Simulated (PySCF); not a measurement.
**C₂H₁₀OSi₄: a tour of settings**

Which settings matter for C₂H₁₀OSi₄ (`C=C[Si]1(O)[SiH2][SiH2][SiH2]1`)?

The runs use PySCF 2.14.0, with density-fitted response routines of our own; the level of theory stands in each step. All values are computed, except where a source is named. Atoms are numbered from 0 throughout.

## (1) Starting geometry

17 atoms, charge 0, multiplicity 1; geometry from: GFN2-xTB.

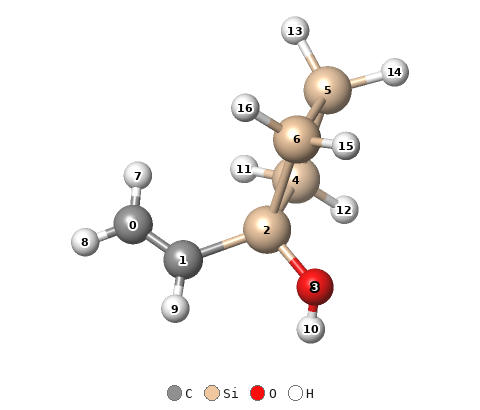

As it starts; carbon grey, silicon light orange, oxygen red, hydrogen white, atoms numbered; sticks join atoms by distance.

## (2) NMR shieldings: PBE0/pcSseg-1

What the job is given:

```
{"job": {"kind": "nmr", "xc": "PBE0", "basis": "pcSseg-1"}, "charge": 0, "multiplicity": 1}
C     -2.505587    -0.796212    -0.864268
C     -2.188662    -0.293223     0.319558
Si    -0.440864     0.237054     0.792933
O     -0.479043     0.857197     2.317707
Si     1.255243    -1.379651     0.446131
Si     2.429796     0.201420    -0.851071
Si     0.722061     1.798289    -0.536925
H     -1.760703    -0.936856    -1.631710
H     -3.510410    -1.089372    -1.127232
H     -2.983444    -0.172928     1.049713
H     -0.945144     0.432767     3.032990
H      0.838513    -2.599990    -0.262975
H      1.952509    -1.932175     1.619888
H      2.701800    -0.181974    -2.245619
H      3.766438     0.571575    -0.360732
H      1.115707     3.082150     0.057985
H      0.024795     2.213959    -1.766284
```

Method: GIAO PBE0/pcSseg-1 NMR shielding, non-relativistic, gas phase.

Started as:

```sh
$ OMP_NUM_THREADS=1 python probes_run.py task.json out
```

One launch serves the whole session: the jobs run in the order shown.

What it wrote:

```text
coarse grid: 15960 points
cycle   1  E = -1314.5505567798  dE =  4.910e-01  |g| = 7.458e-01  |ddm| = 3.867e+00
cycle   2  E = -1314.4013474521  dE =  1.492e-01  |g| = 1.153e+00  |ddm| = 1.800e+00
cycle   3  E = -1314.6532466731  dE = -2.519e-01  |g| = 1.100e-01  |ddm| = 1.346e+00
cycle   4  E = -1314.6556884010  dE = -2.442e-03  |g| = 4.077e-02  |ddm| = 1.528e-01
cycle   5  E = -1314.6561250238  dE = -4.366e-04  |g| = 7.095e-03  |ddm| = 4.822e-02
cycle   6  E = -1314.6561374062  dE = -1.238e-05  |g| = 3.356e-03  |ddm| = 1.342e-02
cycle   7  E = -1314.6561402776  dE = -2.871e-06  |g| = 9.350e-04  |ddm| = 3.708e-03
final grid: 135048 points
cycle   8  E = -1314.7037199179  dE = -1.814e-05  |g| = 7.492e-03  |ddm| = 1.978e-02
cycle   9  E = -1314.7037088084  dE =  1.111e-05  |g| = 1.041e-02  |ddm| = 1.504e-02
cycle  10  E = -1314.7037316815  dE = -2.287e-05  |g| = 1.077e-03  |ddm| = 9.668e-03
cycle  11  E = -1314.7037319095  dE = -2.280e-07  |g| = 2.294e-04  |ddm| = 1.283e-03
cycle  12  E = -1314.7037319220  dE = -1.246e-08  |g| = 7.039e-05  |ddm| = 3.123e-04
cycle  13  E = -1314.7037319230  dE = -1.079e-09  |g| = 3.044e-05  |ddm| = 8.464e-05
cycle  14  E = -1314.7037319233  dE = -2.165e-10  |g| = 4.894e-06  |ddm| = 2.774e-05
converged SCF energy = -1314.7037319233

GIAO shielding tensors (ppm)
atom      isotropic    diamagn.    paramagn.     s11        s22        s33       span
  0 C       44.086     255.213    -211.126    -83.589     44.843    171.003    254.592
  1 C       35.719     262.963    -227.244    -77.946     33.420    151.684    229.630
  2 Si     315.880     879.738    -563.858    250.405    333.706    363.529    113.124
  3 O      310.462     386.568     -76.106    265.566    315.104    350.716     85.150
  4 Si     432.723     881.883    -449.160    372.772    421.130    504.267    131.495
  5 Si     468.060     881.029    -412.969    436.984    459.867    507.331     70.347
  6 Si     427.585     881.262    -453.677    364.960    416.317    501.479    136.519
  7 H       25.816      33.576      -7.760     21.987     25.107     30.354      8.368
  8 H       25.158      28.208      -3.050     22.278     24.735     28.462      6.185
  9 H       25.063      30.282      -5.219     22.305     25.351     27.531      5.226
 10 H       30.727      31.457      -0.730     22.907     25.096     44.179     21.272
 11 H       27.750      30.492      -2.742     24.619     25.846     32.783      8.164
 12 H       27.392      30.011      -2.619     24.107     25.191     32.878      8.771
 13 H       27.874      29.481      -1.607     24.827     25.010     33.785      8.958
 14 H       27.815      29.361      -1.546     24.656     24.865     33.923      9.267
 15 H       27.224      29.537      -2.313     23.799     25.059     32.815      9.016
 16 H       27.579      29.924      -2.345     24.495     25.603     32.640      8.145
```

Wall time 41 s (1 thread, shared host).

The references, computed at this level on geometries of the same kind, shield at (ppm): 1H TMS 31.72, 13C TMS 186.9, 29Si TMS 349.2, 17O H2O 336.1. Their shielding less the atom's gives the shift. The references are single molecules in the gas phase, so shifts against H2O, NH3, PH3, H3PO4 or CFCl3 are not on the usual liquid scales and can be off by tens of ppm. Atoms listed in one row are averaged.

| atoms | environment | σ (ppm) | δ (ppm) | δ scaled to CDCl3 |
| --- | --- | --- | --- | --- |
| C1 | alkene CH | 35.7 | 151.2 | 145.7 |
| C0 | terminal =CH2 carbon | 44.1 | 142.8 | 137.5 |
| H9 | hydrogen on an alkene CH | 25.06 | 6.65 | 6.38 |
| H8 | hydrogen on a terminal =CH2 carbon | 25.16 | 6.56 | 6.29 |
| H7 | hydrogen on a terminal =CH2 carbon | 25.82 | 5.90 | 5.67 |
| H12, H15 | hydrogen on a silicon bonded to 2 Si, in a 4-membered ring | 27.31 | 4.41 | – |
| H11, H16 | hydrogen on a silicon bonded to 2 Si, in a 4-membered ring | 27.66 | 4.05 | – |
| H14 | hydrogen on a silicon bonded to 2 Si, in a 4-membered ring | 27.81 | 3.90 | – |
| H13 | hydrogen on a silicon bonded to 2 Si, in a 4-membered ring | 27.87 | 3.84 | – |
| H10 | hydrogen on an oxygen bonded to Si | 30.73 | 0.99 | – |
| Si2 | silicon bonded to C, O, 2 Si, in a 4-membered ring | 315.9 | 33.3 | – |
| Si4, Si6 | silicon bonded to 2 Si, 2 H, in a 4-membered ring | 430.2 | -81.0 | – |
| Si5 | silicon bonded to 2 Si, 2 H, in a 4-membered ring | 468.1 | -118.9 | – |
| O3 | oxygen bonded to Si, H | 310.5 | 25.6 | – |

The scaled column applies a straight-line fit of computed shieldings to shifts measured in CDCl3 (root-mean-square error 0.16 ppm for H, 1.9 ppm for C).

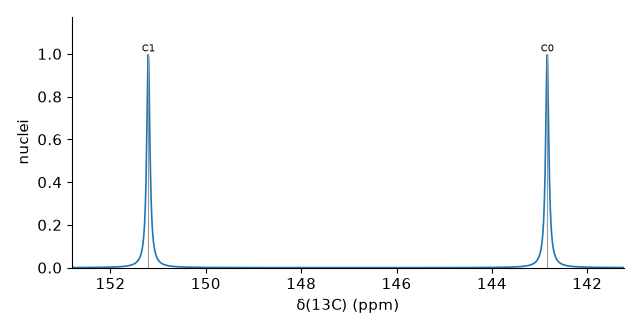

13C lines at the computed shifts, without couplings. Lines are broadened to a width of 0.08 ppm (Lorentzian).

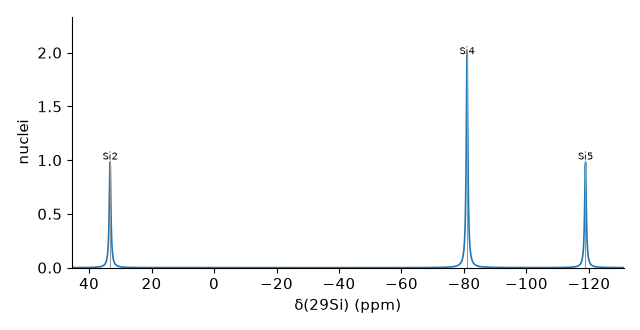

29Si lines at the computed shifts, without couplings. Lines are broadened to a width of 0.61 ppm (Lorentzian).

The run also stored atomic charges by several schemes (e):

| atoms | Mulliken | IAO | Hirshfeld | ESP fit |
| --- | --- | --- | --- | --- |
| C0 | -0.15 | -0.27 | -0.08 | -0.38 |
| C1 | -0.50 | -0.43 | -0.15 | -0.33 |
| Si2 | 0.60 | 0.78 | 0.28 | 0.54 |
| O3 | -0.56 | -0.78 | -0.31 | -0.70 |
| Si4, Si6 | 0.05 | 0.11 | 0.13 | 0.08 |
| Si5 | 0.00 | 0.14 | 0.14 | 0.06 |

IAO charges:

C0 -0.27; C1 -0.43; Si2 0.78; O3 -0.78; Si4 0.09; Si5 0.14; Si6 0.12; H7 0.14; H8 0.15; H9 0.15; H10 0.36; H11 -0.08; H12 -0.07; H13 -0.08; H14 -0.08; H15 -0.07; H16 -0.08

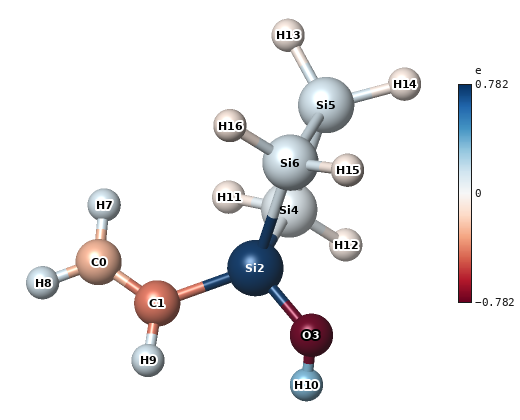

IAO charges, as colours on the atoms.

Mayer bond orders: C0–C1 1.98, C1–Si2 0.83, Si2–O3 0.96, Si2–Si4 0.82, Si4–Si5 0.86, Si5–Si6 0.86, Si6–Si2 0.84.

Ring of atoms Si2, Si4, Si5, Si6: NICS(0) 3.6, NICS(1) -0.1, NICS(1)zz 5.3 ppm (means of both faces).

Orbitals, density, ELF and potential are computed afterwards from the orbital file.

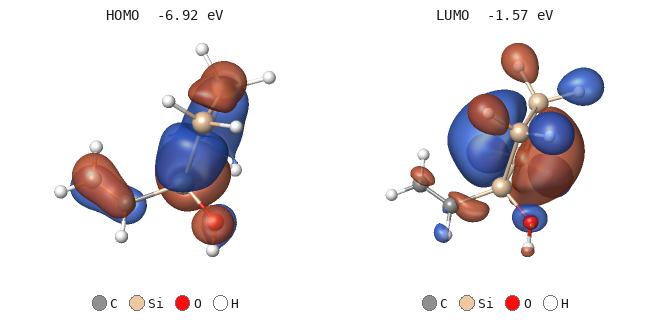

Frontier orbitals at PBE0/pcSseg-1; each surface holds 70 % of the orbital's density, blue and red mark the sign.

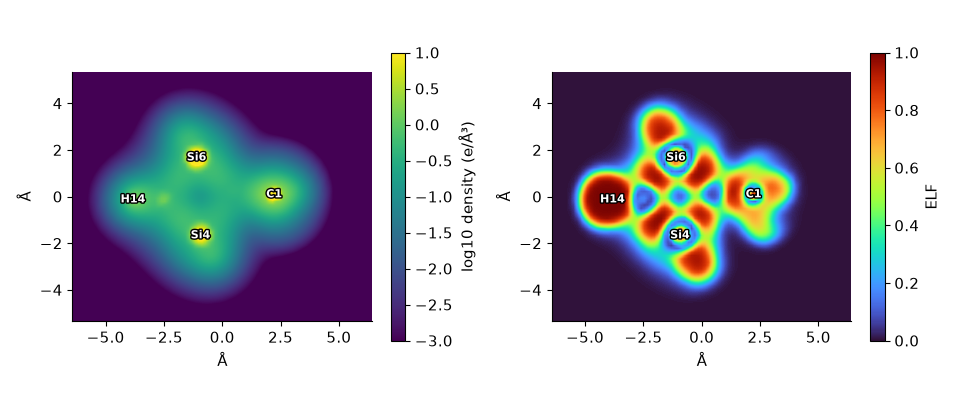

Density (left) and ELF (right) in a plane through or near 4 of the atoms.

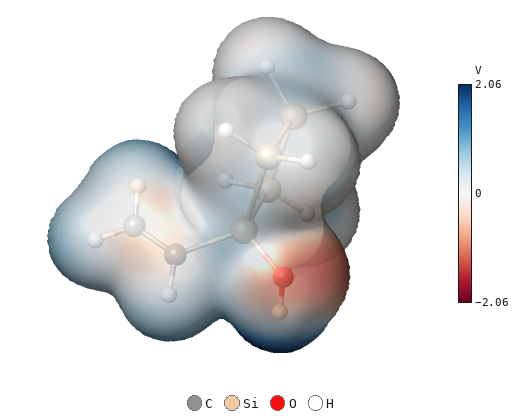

The potential that a unit positive charge feels on the 0.002 e/bohr³ surface, from -1.25 V near O3 to 2.06 V near H10.

## (3) Excited states and response: PBE0/def2-SVPD

Same as in step 2 but for these lines:

```diff
@@ -1,2 +1,2 @@
-{"job": {"kind": "nmr", "xc": "PBE0", "basis": "pcSseg-1"}, "charge": 0, "multiplicity": 1}
+{"job": {"kind": "uv", "xc": "PBE0", "basis": "def2-SVPD", "nstates": 6, "ntriplets": 2}, "charge": 0, "multiplicity": 1}
 C     -2.505587    -0.796212    -0.864268
```

With the program's defaults for keys left out, this is: TDDFT PBE0/def2-SVPD, vertical, gas phase, core orbitals frozen in the response.

What it wrote:

```text
coarse grid: 15960 points
cycle   1  E = -1314.0342605207  dE =  4.465e-01  |g| = 6.992e-01  |ddm| = 5.698e+00
cycle   2  E = -1313.8742292191  dE =  1.600e-01  |g| = 1.134e+00  |ddm| = 2.014e+00
cycle   3  E = -1314.1312735716  dE = -2.570e-01  |g| = 1.050e-01  |ddm| = 1.315e+00
cycle   4  E = -1314.1336137186  dE = -2.340e-03  |g| = 4.214e-02  |ddm| = 2.012e-01
cycle   5  E = -1314.1341170993  dE = -5.034e-04  |g| = 6.590e-03  |ddm| = 7.121e-02
cycle   6  E = -1314.1341306118  dE = -1.351e-05  |g| = 2.059e-03  |ddm| = 2.018e-02
cycle   7  E = -1314.1341319206  dE = -1.309e-06  |g| = 8.580e-04  |ddm| = 5.401e-03
final grid: 135048 points
cycle   8  E = -1314.3029753788  dE = -1.823e-05  |g| = 6.637e-03  |ddm| = 7.976e-02
cycle   9  E = -1314.3029645872  dE =  1.079e-05  |g| = 9.676e-03  |ddm| = 1.874e-02
cycle  10  E = -1314.3029858719  dE = -2.128e-05  |g| = 9.687e-04  |ddm| = 1.121e-02
cycle  11  E = -1314.3029861024  dE = -2.306e-07  |g| = 1.095e-04  |ddm| = 1.463e-03
cycle  12  E = -1314.3029861048  dE = -2.335e-09  |g| = 6.909e-05  |ddm| = 3.329e-04
cycle  13  E = -1314.3029861061  dE = -1.339e-09  |g| = 2.166e-05  |ddm| = 1.329e-04
cycle  14  E = -1314.3029861062  dE = -1.182e-10  |g| = 5.372e-06  |ddm| = 4.377e-05
converged SCF energy = -1314.3029861062

Static polarisability (au): isotropic 145.007, principal 126.213 145.499 163.308

Singlet excitations
state   eV       nm        f      main configurations
  1   3.9057    317.4   0.00152   H->L 0.98
  2   4.7717    259.8   0.00057   H-1->L 0.97
  3   4.9111    252.5   0.00052   H-2->L 0.98
  4   5.0883    243.7   0.16835   H->L+1 0.92
  5   5.4406    227.9   0.03534   H-1->L+1 0.69, H->L+2 0.18
  6   5.5237    224.5   0.06102   H->L+2 0.73, H-1->L+1 0.18

Triplet excitations (Tamm-Dancoff, eV): 3.5689 3.9228
```

It took 50 s on 1 thread, shared host.

The orbitals next to the gap, with their largest atomic shares:

| orbital | eV | atoms |
| --- | --- | --- |
| HOMO−3 | -8.57 | C1 35 %, C0 30 %, O3 7 % |
| HOMO−2 | -7.76 | Si5 24 %, Si4 24 %, Si6 18 % |
| HOMO−1 | -7.64 | Si5 20 %, Si6 19 %, Si2 15 % |
| HOMO | -6.88 | Si4 22 %, Si2 19 %, Si6 15 % |
| LUMO | -1.65 | Si6 19 %, Si4 19 %, Si2 17 % |
| LUMO+1 | -0.94 | C0 29 %, C1 25 %, Si2 12 % |
| LUMO+2 | -0.38 | Si4 19 %, Si6 17 %, Si2 16 % |

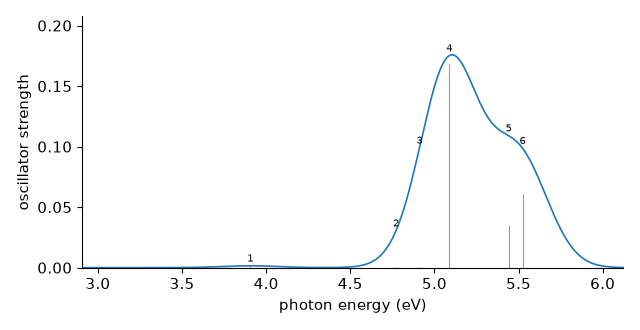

Absorption spectrum from the 6 singlet states computed; above the last one it falls off for lack of states. Lines are broadened to a width of 0.40 eV (Gaussian).

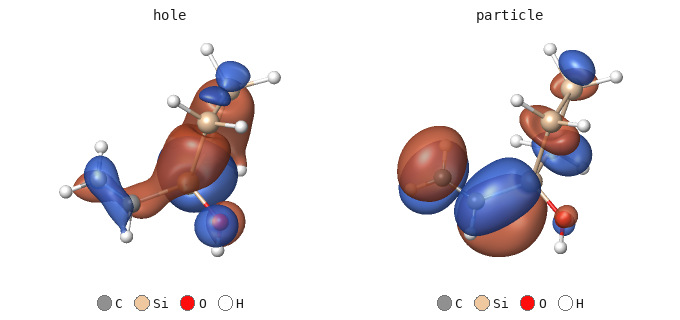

Leading natural transition orbitals of singlet state 4: the electron leaves the hole (left) for the particle orbital (right).

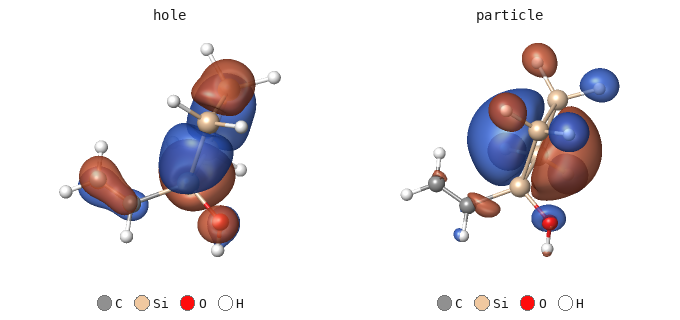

Leading natural transition orbitals of singlet state 1: the electron leaves the hole (left) for the particle orbital (right).

Ground-state properties from the same run:

| property | computed |
| --- | --- |
| dipole moment (D) | 2.02 |
| polarisability (Å³) | 21.49 |
| HOMO–LUMO gap (eV) | 5.23 |
| −ε(HOMO) (eV) | 6.88 |

## (4) NMR shieldings: B97-2/pcseg-1

Same as in step 3 but for these lines:

```diff
@@ -1,2 +1,2 @@
-{"job": {"kind": "uv", "xc": "PBE0", "basis": "def2-SVPD", "nstates": 6, "ntriplets": 2}, "charge": 0, "multiplicity": 1}
+{"job": {"kind": "nmr", "xc": "B97-2", "basis": "pcseg-1", "pop": true}, "charge": 0, "multiplicity": 1}
 C     -2.505587    -0.796212    -0.864268
```

Method: GIAO B97-2/pcseg-1 NMR shielding, non-relativistic, gas phase.

What it wrote:

```text
coarse grid: 15960 points
cycle   1  E = -1315.2073353167  dE =  4.607e-01  |g| = 6.992e-01  |ddm| = 4.335e+00
cycle   2  E = -1315.0499706018  dE =  1.574e-01  |g| = 1.127e+00  |ddm| = 1.990e+00
cycle   3  E = -1315.3040110761  dE = -2.540e-01  |g| = 1.014e-01  |ddm| = 1.453e+00
cycle   4  E = -1315.3062151945  dE = -2.204e-03  |g| = 4.075e-02  |ddm| = 1.667e-01
cycle   5  E = -1315.3066765713  dE = -4.614e-04  |g| = 6.729e-03  |ddm| = 5.391e-02
cycle   6  E = -1315.3066894476  dE = -1.288e-05  |g| = 2.722e-03  |ddm| = 1.425e-02
cycle   7  E = -1315.3066914780  dE = -2.030e-06  |g| = 9.319e-04  |ddm| = 3.718e-03
final grid: 135048 points
cycle   8  E = -1315.3445339569  dE = -2.358e-05  |g| = 3.468e-03  |ddm| = 2.439e-02
cycle   9  E = -1315.3445292426  dE =  4.714e-06  |g| = 5.722e-03  |ddm| = 9.025e-03
cycle  10  E = -1315.3445367160  dE = -7.473e-06  |g| = 3.460e-04  |ddm| = 5.830e-03
cycle  11  E = -1315.3445367403  dE = -2.427e-08  |g| = 2.258e-04  |ddm| = 6.906e-04
cycle  12  E = -1315.3445367531  dE = -1.279e-08  |g| = 5.479e-05  |ddm| = 2.613e-04
cycle  13  E = -1315.3445367539  dE = -7.672e-10  |g| = 1.106e-05  |ddm| = 8.827e-05
converged SCF energy = -1315.3445367539

GIAO shielding tensors (ppm)
atom      isotropic    diamagn.    paramagn.     s11        s22        s33       span
  0 C       58.540     255.553    -197.013    -60.958     57.851    178.727    239.685
  1 C       49.531     260.624    -211.092    -58.480     46.357    160.717    219.197
  2 Si     306.586     880.603    -574.017    239.928    329.816    350.015    110.087
  3 O      314.646     385.678     -71.033    279.859    315.730    348.348     68.490
  4 Si     427.821     883.699    -455.879    377.932    410.157    495.373    117.442
  5 Si     461.414     882.531    -421.117    427.279    459.630    497.333     70.054
  6 Si     424.723     883.146    -458.423    373.151    406.703    494.315    121.164
  7 H       26.077      34.256      -8.179     22.334     25.189     30.709      8.375
  8 H       25.530      28.302      -2.771     22.757     25.070     28.765      6.008
  9 H       25.348      30.087      -4.739     22.877     25.539     27.629      4.752
 10 H       31.020      31.356      -0.336     23.210     25.281     44.569     21.360
 11 H       28.088      31.553      -3.466     25.008     26.094     33.161      8.153
 12 H       27.755      30.549      -2.794     24.551     25.478     33.236      8.684
 13 H       28.167      30.039      -1.872     25.076     25.282     34.142      9.066
 14 H       28.121      29.582      -1.461     24.952     25.159     34.252      9.300
 15 H       27.604      30.077      -2.473     24.232     25.339     33.241      9.009
 16 H       27.923      30.982      -3.060     24.935     25.860     32.973      8.038
```

Wall time 22 s (1 thread, shared host).

In short: δ C1 146.3, C0 137.3, Si2 31.2, Si4 -88.5, H9 6.63, H8 6.45 ppm (means over like atoms).

## (5) TDDFT and polarisability: mPW1PW91/ANO-RCC-VDZP

Same as in step 4 but for these lines:

```diff
@@ -1,2 +1,2 @@
-{"job": {"kind": "nmr", "xc": "B97-2", "basis": "pcseg-1", "pop": true}, "charge": 0, "multiplicity": 1}
+{"job": {"kind": "uv", "xc": "mPW1PW91", "basis": "ANO-RCC-VDZP", "nstates": 1, "ntriplets": 2, "tda": false, "scf": {"level_shift": 0.3}}, "charge": 0, "multiplicity": 1}
 C     -2.505587    -0.796212    -0.864268
```

Method: TDDFT mPW1PW91/ANO-RCC-VDZP, vertical, gas phase, core orbitals frozen in the response.

What it wrote:

```text
final grid: 135048 points
cycle   1  E = -1314.8815998590  dE =  5.400e-01  |g| = 7.027e-01  |ddm| = 5.331e+00
cycle   2  E = -1314.9303837650  dE = -4.878e-02  |g| = 6.328e-01  |ddm| = 9.181e-01
cycle   3  E = -1315.0009058879  dE = -7.052e-02  |g| = 1.366e-01  |ddm| = 3.025e-01
cycle   4  E = -1315.0056660836  dE = -4.760e-03  |g| = 3.180e-02  |ddm| = 1.202e-01
cycle   5  E = -1315.0060028408  dE = -3.368e-04  |g| = 6.986e-03  |ddm| = 4.167e-02
cycle   6  E = -1315.0060395642  dE = -3.672e-05  |g| = 3.483e-03  |ddm| = 1.621e-02
cycle   7  E = -1315.0060488005  dE = -9.236e-06  |g| = 1.504e-03  |ddm| = 7.353e-03
cycle   8  E = -1315.0060511444  dE = -2.344e-06  |g| = 8.330e-04  |ddm| = 3.786e-03
cycle   9  E = -1315.0060518289  dE = -6.846e-07  |g| = 4.311e-04  |ddm| = 1.990e-03
cycle  10  E = -1315.0060520309  dE = -2.020e-07  |g| = 1.991e-04  |ddm| = 1.091e-03
cycle  11  E = -1315.0060520881  dE = -5.721e-08  |g| = 1.069e-04  |ddm| = 6.138e-04
cycle  12  E = -1315.0060521054  dE = -1.728e-08  |g| = 6.102e-05  |ddm| = 3.374e-04
cycle  13  E = -1315.0060521111  dE = -5.738e-09  |g| = 3.425e-05  |ddm| = 1.991e-04
cycle  14  E = -1315.0060521130  dE = -1.820e-09  |g| = 1.903e-05  |ddm| = 1.128e-04
cycle  15  E = -1315.0060521136  dE = -6.057e-10  |g| = 1.099e-05  |ddm| = 6.660e-05
level shift removed, Fock matrix diagonalised once more
converged SCF energy = -1315.0060521136

Static polarisability (au): isotropic 135.344, principal 117.358 135.475 153.198

Singlet excitations
state   eV       nm        f      main configurations
  1   3.8768    319.8   0.00147   H->L 0.98

Triplet excitations (Tamm-Dancoff, eV): 3.5177 3.9375
```

Run time: 38 s. Hardware: 1 thread, shared host.

This run: HOMO -6.85 eV, LUMO -1.64 eV; lowest singlet 3.88 eV.

[end of part 1 of 2]
